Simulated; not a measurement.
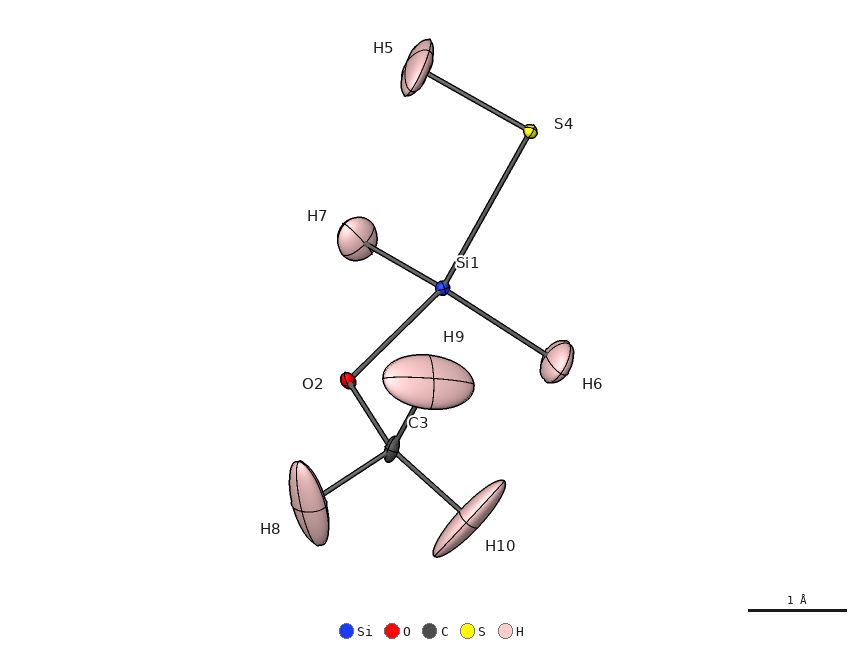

Displacement ellipsoids at the 50 % level, from the internal vibrations of the free molecule (harmonic, no overall translation or rotation; no half-axis is drawn under 0.075 Å). Vibrations computed with RKS PBE0-D4/def2-TZVP. Temperature: 100 K.

Question: Which atom has the largest mean-square displacement?

Answer: H10, with U_eq = 0.0503 Å².

Question: Does H10 move more along its bond or across it?

Answer: Across it: the root-mean-square amplitude is 0.087 Å along the bond and up to 0.348 Å across, since bending and torsion are softer than stretching.

Give the displacement parameters, one line for each set of equivalent atoms.

```
atom  U_eq (Å²)   rms amplitudes (Å)
 Si1     0.0010  0.023, 0.027, 0.043
  O2     0.0025  0.030, 0.046, 0.066
  C3     0.0039  0.028, 0.047, 0.093
  S4     0.0010  0.014, 0.022, 0.049
  H5     0.0381  0.079, 0.159, 0.288
  H6     0.0218  0.088, 0.148, 0.189
  H7     0.0189  0.093, 0.144, 0.165
  H8     0.0482  0.091, 0.130, 0.345
  H9     0.0497  0.087, 0.187, 0.326
 H10     0.0503  0.081, 0.153, 0.348
```

The PBE0-D4/def2-TZVP vibrational analysis behind this (10 atoms in its input) needed 1.7 min (wall time) on 4 threads (processor not recorded). The program was a development build.
